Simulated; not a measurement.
# Dielectric response of Li2O (111) films, part 3 of 4

How well do thin antifluorite Li2O (111) films screen a perpendicular field?

Plane-wave DFT, r2SCAN, built-in PAW.

So far. Step 7 (Field on, atoms free, 6 atoms, field -0.05 V/Å): The dipole is -0.0148 e·Å, and the gap on the mesh 3.406 eV. Step 8 (Response with the atoms relaxed, 6 atoms, units 2): The induced dipole is that of a conductor 5.80 Å thick.

### Step 9. Relaxing the slab, 9 atoms, units 3

This step: plane-wave DFT, r2SCAN, built-in PAW.

System of this step: Li2O (111), 3 units. The cell holds 9 atoms: 6 Li and 3 O. Its edges and angles: a = 3.267 Å, b = 3.267 Å, c = 24.668 Å, α = 90.0°, β = 90.0°, γ = 120.0°. It derives from Li2O (antifluorite Li2O). Vacuum lies along c.

The next thickness, treated alike, so that differences show the interior and the faces cancel.

input.yaml

```yaml
crystal:
  lattice:
    - [3.26683333, 0.0, 0.0]
    - [-1.63341666, 2.82916065, 0.0]
    - [0.0, 0.0, 24.6683956091]
  atoms:
    - { symbol: Li, position: [0.66666667, 0.33333333, 0.3648392925] }
    - { symbol: O, position: [0.33333333, 0.66666667, 0.391871434] }
    - { symbol: Li, position: [0.0, 0.0, 0.4189035755] }
    - { symbol: Li, position: [0.33333333, 0.66666667, 0.4729678585] }
    - { symbol: O, position: [0.0, 0.0, 0.5] }
    - { symbol: Li, position: [0.66666667, 0.33333333, 0.5270321415] }
    - { symbol: Li, position: [0.0, 0.0, 0.5810964245] }
    - { symbol: O, position: [0.66666667, 0.33333333, 0.608128566] }
    - { symbol: Li, position: [0.33333333, 0.66666667, 0.6351607075] }
kpoints:
  mp_grid: { grid: [12, 12, 1] }
hamiltonian:
  xc: r2scan
scf:
  occupations: { method: fixed }
  convergence: { dr2_threshold: 1.0e-09 }
efield:
  axis: 3
  dipole_correction: true
  ramp_position: 0.97
  ramp_width: 0.06
relax:
  f_tol: 0.003
  max_steps: 100
output:
  eigenvalues: true
  write_potential: true
  write_density: true
  volumetric_format: npy
  elf: true
```

Started as:

```sh
$ dft run input.yaml --threads 4 --pin off --max-ram 12288MiB --backend cpu --events-out ev --progress --plain --runs-dir out
```

Numbers of over 12 decimals in the logs are rounded to 6 here.

Output:

```text
[...]
Crystal: 9 atoms, lattice volume = 227.995 Å³
Basis set: ecut = 500 eV, 5735 PW (Γ), exchange–correlation on 96×96×720 points (64 copies of the dense FFT grid, shifted against one another)
Bands: 27, of which v1, the nominal top of the filled ones, is band 18 counted from 1 (17 counted from 0)
Symmetry: 6 space group operations
[...]
- { symbol: Li, position: [0.333333, 0.666667, 0.473453] }
    - { symbol: O, position: [0, 0, 0.500000] }
    - { symbol: Li, position: [0.666667, 0.333333, 0.526547] }
    - { symbol: Li, position: [-7.408678173084828e-19, -3.704339086542393e-19, 0.579948] }
    - { symbol: O, position: [0.666667, 0.333333, 0.606749] }
    - { symbol: Li, position: [0.333333, 0.666667, 0.631645] }
[key lines of the parts left out:]
SCF converged after 2 iterations
Free energy (F): -2945.800049 eV
Fermi energy:    -2.014989 eV
Dipole field:    D = 0.000000 V/Å  (p = 0.000000 e·Å, saw-weighted, corrected)
Work function:   Φ+ = 4.1930 eV   Φ− = 4.1930 eV
```

The job ended after 39 s (4 threads of Arm Neoverse V1, shared host; peak memory 0.92 GiB; 2.6 min of CPU time).

The steps of the relaxation:

```
step  energy less that of the first step (eV)  largest force component (eV/Å)
   1                                   0.0000                          0.2638
   2                                  -0.0146                          0.0932
   3                                  -0.0182                          0.0185
   4                                  -0.0184                          0.0138
   5                                  -0.0184                          0.0018
```

Forces are held to the 6 operations that the run works with; a distortion that breaks them can't arise in this run.

The atoms that moved most (Å):

| atom | dx | dy | dz | length |
| --- | --- | --- | --- | --- |
| Li9 | 0.000 | 0.000 | -0.087 | 0.087 |
| Li1 | 0.000 | 0.000 | 0.087 | 0.087 |
| O8 | 0.000 | 0.000 | -0.034 | 0.034 |
| O2 | 0.000 | 0.000 | 0.034 | 0.034 |
| Li3 | 0.000 | 0.000 | 0.028 | 0.028 |
| Li7 | 0.000 | 0.000 | -0.028 | 0.028 |
| Li4 | 0.000 | 0.000 | 0.012 | 0.012 |
| Li6 | 0.000 | 0.000 | -0.012 | 0.012 |

The relaxed structure:

```cif
data_structure
_symmetry_space_group_name_H-M 'P 1'
_symmetry_Int_Tables_number 1
_cell_length_a 3.2668
_cell_length_b 3.2668
_cell_length_c 24.6684
_cell_angle_alpha 90.000
_cell_angle_beta 90.000
_cell_angle_gamma 120.000
_cell_volume 228.00
loop_
_atom_site_label
_atom_site_type_symbol
_atom_site_fract_x
_atom_site_fract_y
_atom_site_fract_z
_atom_site_occupancy
Li1 Li 0.66667 0.33333 0.36836 1
O2 O 0.33333 0.66667 0.39325 1
Li3 Li 0.00000 0.00000 0.42005 1
Li4 Li 0.33333 0.66667 0.47345 1
O5 O 0.00000 0.00000 0.50000 1
Li6 Li 0.66667 0.33333 0.52655 1
Li7 Li 0.00000 0.00000 0.57995 1
O8 O 0.66667 0.33333 0.60675 1
Li9 Li 0.33333 0.66667 0.63164 1
```

The relaxation took 5 steps and lowered the energy by 0.018 eV; the largest force on the free atoms ends at 0.0018 eV/Å.

The gap is 3.52 eV, with the valence edge 4.19 eV and the conduction edge 0.68 eV under the upper vacuum level.

### Step 10. Single point, 9 atoms, units 3, field 0.05 V/Å

input.yaml

```yaml
crystal:
  lattice:
    - [3.2668333279, -2.9e-09, 0.0]
    - [-1.6334166614, 2.8291606533, 0.0]
    - [0.0, 0.0, 24.6683956091]
  atoms:
    - { symbol: Li, position: [0.6666666667, 0.3333333333, 0.3683550453] }
    - { symbol: O, position: [0.3333333333, 0.6666666667, 0.3932511305] }
    - { symbol: Li, position: [0.0, 0.0, 0.4200515667] }
    - { symbol: Li, position: [0.3333333333, 0.6666666667, 0.4734529238] }
    - { symbol: O, position: [0.0, 0.0, 0.5000000004] }
    - { symbol: Li, position: [0.6666666667, 0.3333333333, 0.5265470768] }
    - { symbol: Li, position: [0.0, 0.0, 0.5799484336] }
    - { symbol: O, position: [0.6666666667, 0.3333333333, 0.6067488688] }
    - { symbol: Li, position: [0.3333333333, 0.6666666667, 0.6316449542] }
kpoints:
  mp_grid: { grid: [12, 12, 1] }
hamiltonian:
  xc: r2scan
scf:
  occupations: { method: fixed }
  convergence: { dr2_threshold: 1.0e-10 }
efield:
  axis: 3
  dipole_correction: true
  ramp_position: 0.97
  ramp_width: 0.06
  amplitude: 0.05
output:
  write_potential: true
  write_density: true
  volumetric_format: npy
```

Output:

```text
[...]
Crystal: 9 atoms, lattice volume = 227.995 Å³
Basis set: ecut = 500 eV, 5735 PW (Γ), exchange–correlation on 96×96×720 points (64 copies of the dense FFT grid, shifted against one another)
Bands: 27, of which v1, the nominal top of the filled ones, is band 18 counted from 1 (17 counted from 0)
Symmetry: 6 space group operations
k-points: 19 of 144 (time reversal used)
[...]
k-point 0: bands = [... 14 lower, -2.1423, -2.1423, -2.0041, -2.0041, 1.3862, 1.6756, 2.3338, 3.1188, ... 5 higher]
  k-point 1: bands = [... 14 lower, -2.2331, -2.1928, -2.1450, -2.0374, 1.5089, 1.7955, 2.4636, 3.2444, ... 5 higher]
  k-point 2: bands = [... 14 lower, -2.5202, -2.3300, -2.2934, -2.1322, 1.8706, 2.1510, 2.8504, 3.6196, ... 5 higher]
  k-point 18: bands = [... 14 lower, -3.1923, -2.9897, -2.6982, -2.6143, 6.0170, 6.0864, 6.5074, 6.7031, ... 5 higher]
[key lines of the parts left out:]
SCF converged after 12 iterations
Free energy (F): -2945.800445 eV
Fermi energy:    -2.004098 eV
Dipole field:    D = 0.012582 V/Å  (p = 0.015853 e·Å, saw-weighted, corrected)
```

The job ended after 12 s (4 threads; peak memory 0.87 GiB; 45 s of CPU time).

The dipole is 0.0159 e·Å, and the gap on the mesh 3.390 eV.

### Step 11. Atoms held, 9 atoms, units 3, field -0.05 V/Å

Edit input.yaml of step 10 so:

```diff
@@ -27,3 +27,3 @@
   ramp_width: 0.06
-  amplitude: 0.05
+  amplitude: -0.05
 output:
```

Output:

```text
[...]
Crystal: 9 atoms, lattice volume = 227.995 Å³
Basis set: ecut = 500 eV, 5735 PW (Γ), exchange–correlation on 96×96×720 points (64 copies of the dense FFT grid, shifted against one another)
Bands: 27, of which v1, the nominal top of the filled ones, is band 18 counted from 1 (17 counted from 0)
Symmetry: 6 space group operations
k-points: 19 of 144 (time reversal used)
[...]
k-point 0: bands = [... 14 lower, -2.1423, -2.1423, -2.0041, -2.0041, 1.3862, 1.6756, 2.3338, 3.1188, ... 5 higher]
  k-point 1: bands = [... 14 lower, -2.2331, -2.1928, -2.1450, -2.0374, 1.5089, 1.7955, 2.4636, 3.2444, ... 5 higher]
  k-point 2: bands = [... 14 lower, -2.5202, -2.3300, -2.2934, -2.1322, 1.8706, 2.1510, 2.8504, 3.6196, ... 5 higher]
  k-point 18: bands = [... 14 lower, -3.1923, -2.9897, -2.6982, -2.6143, 6.0170, 6.0864, 6.5074, 6.7031, ... 5 higher]
[key lines of the parts left out:]
SCF converged after 12 iterations
Free energy (F): -2945.800445 eV
Fermi energy:    -2.004098 eV
Dipole field:    D = -0.012582 V/Å  (p = -0.015853 e·Å, saw-weighted, corrected)
```

Elapsed: 12 s, on 4 threads; peak memory 0.87 GiB.

The dipole is -0.0159 e·Å, and the gap on the mesh 3.390 eV.

### Step 12. Response with the atoms held, 9 atoms, units 3

This step: plane-wave DFT, r2SCAN, built-in PAW; response to a field along the normal, atoms held.

Local field over the applied field, running mean. From the potentials at -0.05 and 0.05 V/Å; running mean over 2.667 Å, taken twice. The local field over applied field by z:

| z (Å) | local field over applied field |
| --- | --- |
| 5 | 0.991 |
| 6 | 0.953 |
| 7 | 0.829 |
| 8 | 0.611 |
| 9 | 0.406 |
| 10 | 0.318 |
| 11 | 0.331 |
| 12 | 0.351 |
| 13 | 0.347 |
| 14 | 0.321 |
| 15 | 0.334 |
| 16 | 0.463 |
| 17 | 0.690 |
| 18 | 0.882 |
| 19 | 0.972 |
| 20 | 0.995 |

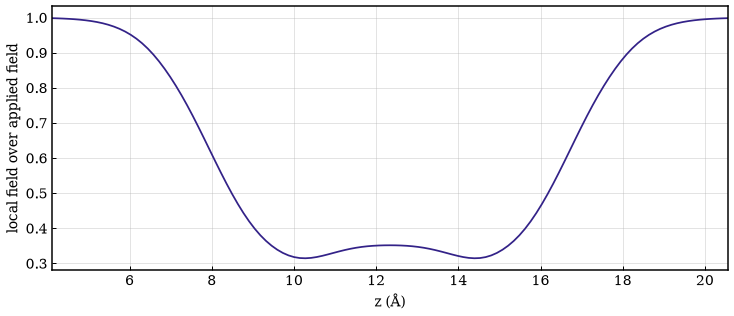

Local field over applied field against z.

The induced dipole is that of a conductor 6.21 Å thick.

### Step 13. Relaxing in the field, 9 atoms, units 3, field 0.05 V/Å

This step: plane-wave DFT, r2SCAN, built-in PAW.

The same pair of relaxations in the field for this thickness.

Edit input.yaml of step 11 so:

```diff
@@ -27,3 +27,6 @@
   ramp_width: 0.06
-  amplitude: -0.05
+  amplitude: 0.05
+relax:
+  f_tol: 0.0006
+  max_steps: 70
 output:
```

Output:

```text
[...]
Crystal: 9 atoms, lattice volume = 227.995 Å³
Basis set: ecut = 500 eV, 5735 PW (Γ), exchange–correlation on 96×96×720 points (64 copies of the dense FFT grid, shifted against one another)
Bands: 27, of which v1, the nominal top of the filled ones, is band 18 counted from 1 (17 counted from 0)
Symmetry: 6 space group operations
k-points: 19 of 144 (time reversal used)
[...]
- { symbol: O, position: [0.333333, 0.666667, 0.393175] }
    - { symbol: Li, position: [0, 0, 0.420059] }
    - { symbol: Li, position: [0.333333, 0.666667, 0.473461] }
    - { symbol: O, position: [0, 0, 0.499925] }
    - { symbol: Li, position: [0.666667, 0.333333, 0.526577] }
    - { symbol: Li, position: [0, 0, 0.579965] }
    - { symbol: O, position: [0.666667, 0.333333, 0.606691] }
    - { symbol: Li, position: [0.333333, 0.666667, 0.631733] }
[key lines of the parts left out:]
SCF converged after 2 iterations
Free energy (F): -2945.800563 eV
Fermi energy:    -2.012520 eV
Dipole field:    D = 0.016302 V/Å  (p = 0.020541 e·Å, saw-weighted, corrected)
```

Run time: 23 s. Hardware: 4 threads; peak memory 0.9 GiB.

No atom moved by 0.005 Å in the relaxation.

The relaxation took 3 steps and lowered the energy by 1.2e-4 eV; the largest force on the free atoms ends at 5.2e-4 eV/Å.

The dipole is 0.0205 e·Å, and the gap on the mesh 3.444 eV.

### Step 14. Field on, atoms free, 9 atoms, units 3, field -0.05 V/Å

The opposite sign, again from the field-free geometry; the difference of the two cancels what relaxes without a field.

Edit input.yaml of step 13 so:

```diff
@@ -27,3 +27,3 @@
   ramp_width: 0.06
-  amplitude: 0.05
+  amplitude: -0.05
 relax:
```

Output:

```text
[...]
Crystal: 9 atoms, lattice volume = 227.995 Å³
Basis set: ecut = 500 eV, 5735 PW (Γ), exchange–correlation on 96×96×720 points (64 copies of the dense FFT grid, shifted against one another)
Bands: 27, of which v1, the nominal top of the filled ones, is band 18 counted from 1 (17 counted from 0)
Symmetry: 6 space group operations
k-points: 19 of 144 (time reversal used)
[...]
- { symbol: O, position: [0.333333, 0.666667, 0.393309] }
    - { symbol: Li, position: [0, 0, 0.420035] }
    - { symbol: Li, position: [0.333333, 0.666667, 0.473423] }
    - { symbol: O, position: [0, 0, 0.500075] }
    - { symbol: Li, position: [0.666667, 0.333333, 0.526539] }
    - { symbol: Li, position: [0, 0, 0.579941] }
    - { symbol: O, position: [0.666667, 0.333333, 0.606825] }
    - { symbol: Li, position: [0.333333, 0.666667, 0.631586] }
[key lines of the parts left out:]
SCF converged after 2 iterations
Free energy (F): -2945.800563 eV
Fermi energy:    -2.012520 eV
Dipole field:    D = -0.016302 V/Å  (p = -0.020541 e·Å, saw-weighted, corrected)
```

It took 22 s on 4 threads; peak memory 0.9 GiB; 87 s of CPU time.

Hardly anything moved in the relaxation; the energy changed by under 0.2 meV an atom.

The relaxation took 3 steps and lowered the energy by 1.2e-4 eV; the largest force on the free atoms ends at 5.2e-4 eV/Å.

The dipole is -0.0205 e·Å, and the gap on the mesh 3.444 eV.

### Step 15. Response with the atoms relaxed, 9 atoms, units 3

This step: plane-wave DFT, r2SCAN, built-in PAW; response to a field along the normal, atoms relaxed.

Local field over the applied field, running mean. From the potentials at -0.05 and 0.05 V/Å; running mean over 2.667 Å, taken twice. The local field over applied field by z:

```csv
z (Å),local field over applied field
6,0.965
8,0.501
10,0.127
12,0.164
14,0.111
16,0.277
18,0.861
20,0.996
```

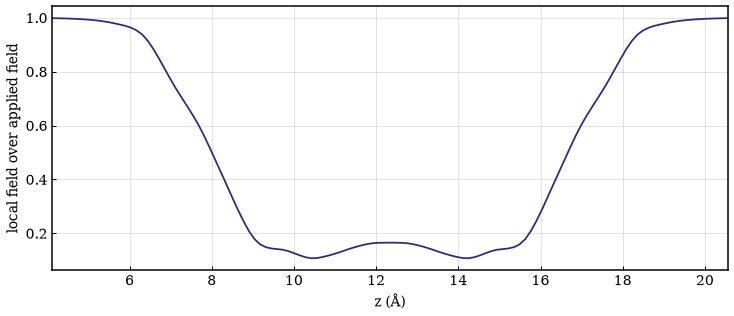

Local field over applied field against z.

The induced dipole is that of a conductor 8.04 Å thick.

### Step 16. Relaxation, 15 atoms, units 5

This step: plane-wave DFT, r2SCAN, built-in PAW.

System of this step: Li2O (111), 5 units. The cell holds 15 atoms: 10 Li and 5 O. Cell: a = 3.267 Å, b = 3.267 Å, c = 30.003 Å, α = 90.0°, β = 90.0°, γ = 120.0°. It derives from Li2O (antifluorite Li2O). Vacuum lies along c.

The next thickness, treated alike, so that differences show the interior and the faces cancel.

input.yaml

```yaml
crystal:
  lattice:
    - [3.26683333, 0.0, 0.0]
    - [-1.63341666, 2.82916065, 0.0]
    - [0.0, 0.0, 30.0031120965]
  atoms:
    - { symbol: Li, position: [0.66666667, 0.33333333, 0.2999688823] }
    - { symbol: O, position: [0.33333333, 0.66666667, 0.322194562] }
    - { symbol: Li, position: [0.0, 0.0, 0.3444202418] }
    - { symbol: Li, position: [0.33333333, 0.66666667, 0.3888716013] }
    - { symbol: O, position: [0.0, 0.0, 0.411097281] }
    - { symbol: Li, position: [0.66666667, 0.33333333, 0.4333229608] }
    - { symbol: Li, position: [0.0, 0.0, 0.4777743203] }
    - { symbol: O, position: [0.66666667, 0.33333333, 0.5] }
    - { symbol: Li, position: [0.33333333, 0.66666667, 0.5222256797] }
    - { symbol: Li, position: [0.66666667, 0.33333333, 0.5666770392] }
    - { symbol: O, position: [0.33333333, 0.66666667, 0.588902719] }
    - { symbol: Li, position: [0.0, 0.0, 0.6111283987] }
    - { symbol: Li, position: [0.33333333, 0.66666667, 0.6555797582] }
    - { symbol: O, position: [0.0, 0.0, 0.677805438] }
    - { symbol: Li, position: [0.66666667, 0.33333333, 0.7000311177] }
kpoints:
  mp_grid: { grid: [12, 12, 1] }
hamiltonian:
  xc: r2scan
scf:
  occupations: { method: fixed }
  convergence: { dr2_threshold: 1.0e-09 }
efield:
  axis: 3
  dipole_correction: true
  ramp_position: 0.97
  ramp_width: 0.06
relax:
  f_tol: 0.003
  max_steps: 100
output:
  eigenvalues: true
  dos: { projected: true, e_range: [-7, 7] }
  write_potential: true
  write_density: true
  volumetric_format: npy
checkpoint:
  write: rel5.run
  compress: false
  write_wavefunctions: false
```

Output:

```text
[...]
Crystal: 15 atoms, lattice volume = 277.301 Å³
Basis set: ecut = 500 eV, 6955 PW (Γ), exchange–correlation on 96×96×900 points (64 copies of the dense FFT grid, shifted against one another)
Bands: 45, of which v1, the nominal top of the filled ones, is band 30 counted from 1 (29 counted from 0)
Symmetry: 6 space group operations
[...]
- { symbol: Li, position: [0.666667, 0.333333, 0.565673] }
    - { symbol: O, position: [0.333333, 0.666667, 0.587520] }
    - { symbol: Li, position: [-3.455461806456526e-19, 1.3821847257559509e-18, 0.609367] }
    - { symbol: Li, position: [0.333333, 0.666667, 0.653260] }
    - { symbol: O, position: [-4.912966096003487e-19, 1.9651864429130727e-18, 0.675302] }
    - { symbol: Li, position: [0.666667, 0.333333, 0.695775] }
[key lines of the parts left out:]
SCF converged after 4 iterations
Free energy (F): -4910.187913 eV
Fermi energy:    -1.210823 eV
Dipole field:    D = 0.000000 V/Å  (p = 0.000000 e·Å, saw-weighted, corrected)
Work function:   Φ+ = 4.1946 eV   Φ− = 4.1946 eV
```

Wall time 92 s (4 threads); peak memory 1.2 GiB; 6.1 min of CPU time.

The steps of the relaxation:

| step | energy less that of the first step (eV) | largest force component (eV/Å) |
| --- | --- | --- |
| 1 | 0.0000 | 0.2636 |
| 2 | -0.0179 | 0.0938 |
| 3 | -0.0241 | 0.0227 |
| 4 | -0.0245 | 0.0089 |
| 5 | -0.0245 | 0.0003 |

The run keeps the 6 symmetry operations that it works with, so distortions that break them were not tested.

The atoms that moved most (Å):

```csv
atom,dx,dy,dz,length
Li15,0.000,0.000,-0.128,0.128
Li1,0.000,0.000,0.128,0.128
O14,0.000,0.000,-0.075,0.075
O2,0.000,0.000,0.075,0.075
Li3,0.000,0.000,0.070,0.070
Li13,0.000,0.000,-0.070,0.070
Li4,0.000,0.000,0.053,0.053
Li12,0.000,0.000,-0.053,0.053
```

Running mean over 2.667 Å of the planar mean; the ramp of the sawtooth is left out. Table of electron's electrostatic potential energy less the highest filled level by z:

```
z (Å)  electron's electrostatic potential energy less the highest filled level (eV)
    4                                                                          4.19
    6                                                                          4.18
    8                                                                          2.78
   10                                                                         -1.20
   12                                                                         -1.25
   14                                                                         -1.31
   16                                                                         -1.31
   18                                                                         -1.25
   20                                                                         -1.20
   22                                                                          2.77
   24                                                                          4.18
   26                                                                          4.19
```

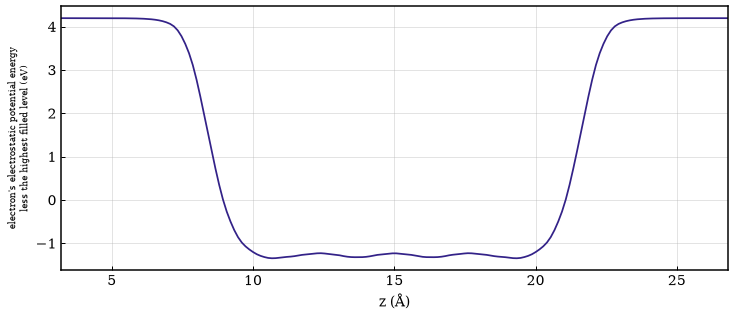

Electron's electrostatic potential energy less the highest filled level against z.

The relaxation took 5 steps and lowered the energy by 0.024 eV; the largest force on the free atoms ends at 3.3e-4 eV/Å.

The gap is 3.54 eV, with the valence edge 4.19 eV and the conduction edge 0.65 eV under the upper vacuum level.

[end of part 3 of 4]

[Logs are printed without paths, hosts, clocks, repeated set-up lines and the standing remarks that a program may print on its own settings, such as how far it seeks lower states.]

[Hosts, paths, dates, database ids (printed as entryN), source tags and the programs' standing remarks are cut or masked in the printed files.]

[Maps of the electrostatic potential energy from the program leave out the sawtooth potential of an applied field or a dipole correction, so their vacuum need not be flat; planar profiles and work functions include it.]
